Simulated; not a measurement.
**SnSe: single-point calculation**

System: SnSe (Pm-3m, 2 atoms in the cell).
Method: DFT, PBEsol, plane waves, PAW, no spin polarisation.

The structure was built on a prototype by a generator. The geometry comes from this level: r2SCAN. It belongs to a series of runs on one base structure; here: drawn settings. Figures and captions count atoms from 1; the log counts them from 0 in places.

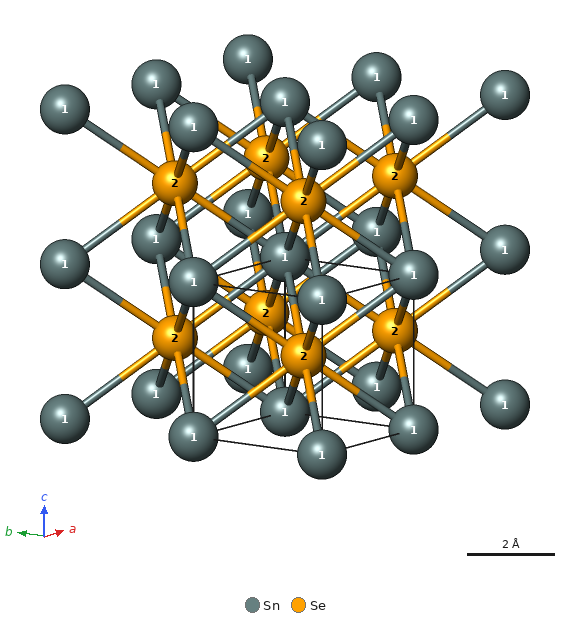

*The input geometry (ball-and-stick view of the cell of the calculation, repeated 2 × 2 × 2, seen at an oblique angle; atoms are numbered from 1 in the order of the input). An atom can appear more than once, as a periodic image.*

Near neighbours in the periodic cell (some may lie outside the picture): Sn has 8 Se at 3.17 Å; Se has 8 Sn at 3.17 Å.

Input:
```yaml
crystal:
  lattice:
    - [3.6653564528, 0.0, 0.0]
    - [0.0, 3.6653564528, 0.0]
    - [0.0, 0.0, 3.6653564528]
  atoms:
    - { symbol: Sn, position: [0.0, 0.0, 0.0] }
    - { symbol: Se, position: [0.5, 0.5, 0.5] }
kpoints:
  mp_grid: { grid: [4, 4, 4] }
hamiltonian:
  xc: pbesol
scf:
  occupations: { method: fermi_dirac, width: 0.02 }
output:
  optics:
    e_range: [0, 6]
    de: 0.2
    sigma: 0.25
    scissors: 0
    scheme: fermi_dirac
    drude_damping: 0.05
    bands: { spectra_wanted_up_to: 6 }
    kdotp_interpolation: "off"
```

Hardware: 4 threads of Arm Neoverse V1, 24 GiB of memory available, shared host.

Launch command:
```bash
dft run input.yaml --threads 4 --pin off --max-ram 3686MiB --backend cpu --events-out ev --progress --plain --runs-dir out
```

Log:
```
Engine: dft, aarch64-unknown-linux-gnu
Pseudopotentials: kind: paw
Pseudopotential: Sn, paw, valence charge 14, recommended cutoff 420 eV (normal), Sn.paw
Pseudopotential: Se, paw, valence charge 16, recommended cutoff 420 eV (normal), Se.paw
Functional definition: PBEsol
  exchange = pbesol_x
  correlation = pbesol_c
Crystal: 2 atoms, lattice volume = 49.243 Å³
Basis set: ecut = 420 eV, 949 PW (Γ)
Bands: 19, of which v1, the nominal top of the filled ones, is band 15 counted from 1 (14 counted from 0)
Symmetry: 48 space group operations
Space group: Pm-3m (ITA 221), of the structure as read, at distance tolerance 3.7e-5 Å
k-points: 10 of 64
Non-local potential: Sn, projectors of the file, l = 0: 2, l = 1: 2, l = 2: 2, l = 3: 2
Non-local potential: Se, projectors of the file, l = 0: 2, l = 1: 2, l = 2: 3, l = 3: 1
PAW form: soft (Blöchl's): semilocal exchange-correlation on the pseudo side does not see the compensation charge
PAW frozen core: Sn, regenerated for the run's functional, and the local potential with it (the file was generated under x = pbe(κ = 0.804, μ = 0.2195149727645171), c = pbe(β = 0.06672455060314922))
PAW frozen core: Se, regenerated for the run's functional, and the local potential with it (the file was generated under x = pbe(κ = 0.804, μ = 0.2195149727645171), c = pbe(β = 0.06672455060314922))
PAW one-centre angular grid: Sn, 590 points (default); XC on 64 Gauss nodes
PAW one-centre angular grid: Se, 590 points (default); XC on 64 Gauss nodes
Initial density: superposition of atomic densities (neutral atoms: chi_scale 0, normalization atom), corrected by the library's trained network
Initial wavefunctions: pseudopotential atomic-orbital guess
Functional: x = pbesol(κ = 0.804, μ = 0.12345679012345678), c = pbesol(β = 0.046)
SCF iter   1: F=—  HF=-11374.274084 eV  |F-HF|=—  |Δ(HF+E_count)|=         —  Δρ=2.52e-3  dr2=2.85e-3  ethr=1.77e-3  ⟨swp⟩=7.2  Hψ=981  notcnv=0
preconditioner: auto → Resta (q_TF=auto, 2.512 Å⁻¹)  ε∞=2.8  [insulator: Δε(μ)=0.402 eV  Ē_g=17.487 eV  σ=0.020 eV  W_gap=0.60  n_scr=18 (ndim 8)  ℏωp=23.7 eV  f_vac=0.000  D(μ)=3.59/eV (n_scr^D=32)  ε∞_Penn≈2.8]
SCF iter   2: F=—  HF=-11374.271533 eV  |F-HF|=—  |Δ(HF+E_count)|=   2.55e-3  Δρ=1.10e-3  dr2=4.80e-4  ethr=9.49e-6  ⟨swp⟩=2.4  Hψ=380  notcnv=0
SCF iter   3: F=—  HF=-11374.271422 eV  |F-HF|=—  |Δ(HF+E_count)|=   1.11e-4  Δρ=2.10e-4  dr2=1.48e-5  ethr=1.60e-6  ⟨swp⟩=2.0  Hψ=307  notcnv=0
SCF iter   4: F=—  HF=-11374.271418 eV  |F-HF|=—  |Δ(HF+E_count)|=   4.43e-6  Δρ=5.08e-5  dr2=8.42e-7  ethr=4.94e-8  ⟨swp⟩=2.0  Hψ=343  notcnv=0
SCF iter   5: F=—  HF=-11374.271413 eV  |F-HF|=—  |Δ(HF+E_count)|=   4.56e-6  Δρ=1.74e-5  dr2=1.63e-7  ethr=2.81e-9  ⟨swp⟩=2.0  Hψ=339  notcnv=0
SCF iter   6: F=—  HF=-11374.271413 eV  |F-HF|=—  |Δ(HF+E_count)|=   1.04e-7  Δρ=6.89e-6  dr2=1.86e-8  ethr=5.44e-10  ⟨swp⟩=2.0  Hψ=343  notcnv=0
SCF iter   7: F=—  HF=-11374.271413 eV  |F-HF|=—  |Δ(HF+E_count)|=   1.11e-8  Δρ=1.25e-6  dr2=8.00e-10  ethr=6.22e-11  ⟨swp⟩=2.0  Hψ=329  notcnv=0
SCF iter   8: F=-11374.271413 eV  HF=-11374.271413 eV  |F-HF|=7.28e-12  |Δ(HF+E_count)|=  4.33e-10  Δρ=1.08e-7  dr2=5.87e-12  ethr=1.00e-12  ⟨swp⟩=2.1  Hψ=625  notcnv=0
SCF 1 converged in 8 iterations: F = -11374.271413 eV  dr2 = 5.87e-12
  greatest PAW one-centre occupation: 1.000 electrons in one spin orbital (limit 2), on the Se atom at site 1 (counted from 0), in its partial waves of l = 2
```

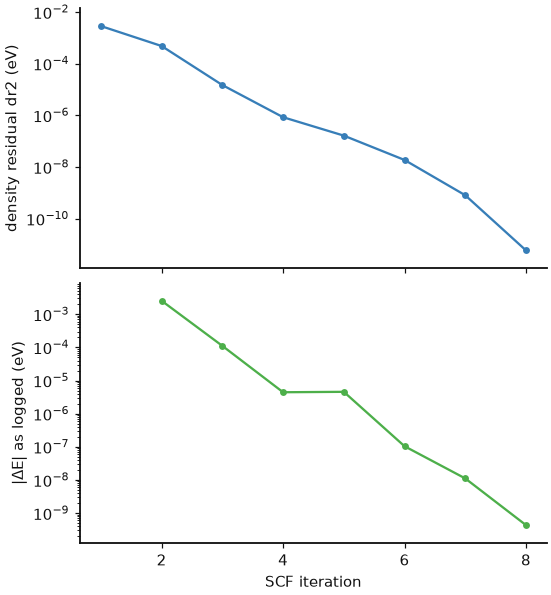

*Convergence of the self-consistent field: density residual dr2 and size of the energy change against the SCF iteration.*

The residual falls at every step.

```
NSCF: frozen V_eff on 10 k-points
SCF converged after 8 iterations
Free energy (F): -11374.271413 eV
Harris-Foulkes:  -11374.271413 eV  (|F-HF|=7.28e-12)
Internal energy: -11374.267173 eV  (E = F + TS)
E sigma→0 (E₀):  -11374.269293 eV
Entropy (-TS):   -0.004240 eV (-2.120 meV/atom)
Fermi energy:    9.982594 eV
--- Per-component energies (eV) ---
  E_band       = -436.623702
  E_kinetic    = 303.761389
  E_local      = -3046.151414  (includes V_loc(G=0)·N_el)
  E_nonlocal   = -623.782540
  E_hartree    = 1628.090325
  E_xc         = -483.390680
  E_vxc        = -195.643834  (∫ρ·V_xc dr)
  E_paw        = -5929.261581  (= ΣΔE_a)
  E_vpaw       = -130.987233  (= ΣTr[D̂ρ^β])
  E_aug_tail   = -0.000568  (compensation charges beyond the density's cutoff)
  E_ewald      = -3224.825394
  E_core_change = 1.293290  (= ΣΔE_core)
  E_smearing   = -0.004240  (= −TS)
  E_closure    = 0.000000  (closes the sum)
  Σ components = -11374.271413   (vs F -11374.271413, Δ=0.00e0)
--- Band table (eV; the first three rows and the last of 10) ---
  k-point 0: bands = ["-37.0791", "-37.0791", "-37.0788", "-37.0788", "-37.0788", "-11.4962", "-11.4962", "-11.4178", "-11.4178", "-11.4178", "-3.6271", "4.3067", "8.2272", "8.2272", "8.2272", "14.3886", "14.3886", "16.1571", "16.1571"]
  k-point 1: bands = ["-37.0791", "-37.0789", "-37.0789", "-37.0788", "-37.0786", "-11.4948", "-11.4653", "-11.4281", "-11.4281", "-11.4169", "-3.1901", "2.9883", "8.4698", "8.7581", "8.7581", "13.2546", "14.6916", "14.6916", "14.9938"]
  k-point 2: bands = ["-37.0791", "-37.0790", "-37.0790", "-37.0788", "-37.0781", "-11.4933", "-11.4383", "-11.4383", "-11.4342", "-11.4161", "-2.5805", "1.6245", "9.5519", "9.5519", "9.9196", "10.5405", "13.1289", "13.1289", "16.4109"]
  k-point 9: bands = ["-37.0792", "-37.0792", "-37.0792", "-37.0776", "-37.0776", "-11.4609", "-11.4609", "-11.4609", "-11.3972", "-11.3972", "-1.4649", "5.5099", "7.0917", "7.0917", "7.0917", "8.8966", "8.8966", "8.8966", "24.0801"]
```

File optics_head.txt:
```
# E[eV]	eps2_interband_xx	eps2_interband_yy	eps2_interband_zz	eps2_interband_xy	eps2_interband_xz	eps2_interband_yz	eps1_interband_xx	eps1_interband_yy	eps1_interband_zz	eps1_interband_xy	eps1_interband_xz	eps1_interband_yz	eps2_xx	eps2_yy	eps2_zz	eps2_xy	eps2_xz	eps2_yz	eps1_xx	eps1_yy	eps1_zz	eps1
# format = dft-optics/6
# intraband_term = drude
# n_periodic_directions = 3
# eps1_interband_at_0(xx yy zz xy xz yz) = 93.180813 93.180813 93.180813 -0.000000 0.000000 0.000000
# eps1_interband_at_0_completed(xx yy zz) = 93.316268 93.316268 93.316268
# k_sum = mesh_points (output.optics.kdotp_interpolation: off)
# f_sum_interband_n_eff(xx yy zz) = 13.086675 13.086675 13.086675
# f_sum_interband_n_eff_momentum_only(xx yy zz) = 11.650562 11.650562 11.650562
# fermi_ev = 9.982594
# fermi_mp_grid = 4 4 4
# fermi_mp_shift = 0 0 0
# occupation_method = fermi_dirac
# smearing_width_ev = 2e-2
# intraband_participation_number = 12.000053 of 64 mesh points
# drude_damping_ev = 5e-2
# drude_plasma_energy_squared_ev2(xx yy zz xy xz yz) = 75.724130 75.724130 75.724130 -0.000000 0.000000 0.000000
# drude_plasma_energy_ev(xx yy zz) = 8.701961 8.701961 8.701961
# intraband_mesh_error_estimate(xx yy zz lowest highest) = +1.238169 +1.238169 +1.238169 +1.238169 +1.238169
# f_sum_intraband_n_eff(xx yy zz) = 2.704384 2.704384 2.704384
# unresolved_interband_energy_squared_ev2(xx yy zz xy xz yz) = 0.000000 0.000000 0.000000 0.000000 0.000000 0.000000
# f_sum_unresolved_interband_n_eff(xx yy zz) = 0.000000 0.000000 0.000000
# f_sum_n_eff(xx yy zz) = 15.791059 15.791059 15.791059 of n_electrons = 30.000000
# loss_f_sum_n_eff(xx yy zz) = 15.789787 15.789787 15.789787
# perfect_screening_sum(xx yy zz) = 0.999998 0.999998 0.999998
# perfect_screening_sum_on_rows(xx yy zz) = 0.999925 0.999925 0.999925
# perfect_screening_limit(xx yy zz) = 1.000000 1.000000 1.000000
# the maxima of the summed bands' own loss function (the loss_summed_bands columns) are measured between the rows too: peak_sampling_summed_bands says what part of their heights the rows count for, and missed_extrema_summed_bands lists those of which they count for under four fifths, the half width
# peak_sampling_summed_bands_xx(least_part_sampled least_sampled_at_ev n_extrema n_missed) = 9.910521e-1 1.9340923988205012 3 0
# peak_sampling_summed_bands_yy(least_part_sampled least_sampled_at_ev n_extrema n_missed) = 9.910521e-1 1.9340923988204966 3 0
# peak_sampling_summed_bands_zz(least_part_sampled least_sampled_at_ev n_extrema n_missed) = 9.910521e-1 1.9340923988204963 3 0
# peak_sampling_completed and missed_extrema_completed say the same of the loss function that is bounded in the bands left out (the loss_completed columns), of its maxima between two points that are bounded alone
# peak_sampling_completed_xx(least_part_sampled least_sampled_at_ev n_extrema n_missed) = 9.908665e-1 1.933406047830713 3 0
# peak_sampling_completed_yy(least_part_sampled least_sampled_at_ev n_extrema n_missed) = 9.908665e-1 1.933406047830704 3 0
# peak_sampling_completed_zz(least_part_sampled least_sampled_at_ev n_extrema n_missed) = 9.908665e-1 1.9334060478307062 3 0
# n_bands = 28
# n_bands_set_by = photon_energy
# the loss_summed_bands columns' heights are not shown to be converged in n_bands (drawn for output.optics.bands)
# valid_up_to_ev = 13.071575
# evaluated_top_ev = 72.000000
# all_electron_strengths = true
# band_completion = completed
# the eps1, eps2 and loss_summed_bands columns, and eps_inf_summed_bands or eps1_interband_at_0, are the summed bands' own on every row. eps_inf is eps_inf_completed where that is given along all three axes. loss_summed_bands is the loss function of that eps1 and eps2 (beside carriers the total's).
# response = whole
# tolerance = 0.01
# method = lanczos_chains
# lanczos_steps = 4
# chains_run = together
# ended_by = wanted_rows_settled
# boundable_up_to_ev = 13.821571
# wanted_up_to_ev = 6.000000
# the run works to bound the rows up to wanted_up_to_ev and no higher ones, so that a peak of the completed columns over that energy may read nan with no warning: a higher spectra_wanted_up_to under output.optics.bands (a deck at auto types it in the place of auto) has the run work for it too
# bound_at_0(xx yy zz) = bounded bounded bounded
# rows_by_bound_xx(bounded bounds_too_wide limited_by_band_error limited_by_mesh_spread above_boundable_range not_finite) = 30 0 0 0 0 0
# rows_by_bound_yy(bounded bounds_too_wide limited_by_band_error limited_by_mesh_spread above_boundable_range not_finite) = 30 0 0 0 0 0
# rows_by_bound_zz(bounded bounds_too_wide limited_by_band_error limited_by_mesh_spread above_boundable_range not_finite) = 30 0 0 0 0 0
# bounded_ranges_ev_xx = 0.200000-6.000000
# bounded_ranges_ev_yy = 0.200000-6.000000
# bounded_ranges_ev_zz = 0.200000-6.000000
```

Summary:

```csv
quantity,value
outcome,converged
space group (tolerance 0.01 Å),Pm-3m (221)
electrons treated,30
free energy,−11374.2714 eV
Fermi energy,9.983 eV
band gap,none (metallic)
wall time,1.8 s (CPU time 4.9 s)
peak memory,0.33 GiB
```

Settings chosen away from the usual ones: drawn settings. The program warns: the optical spectrum is taken on partly filled bands.
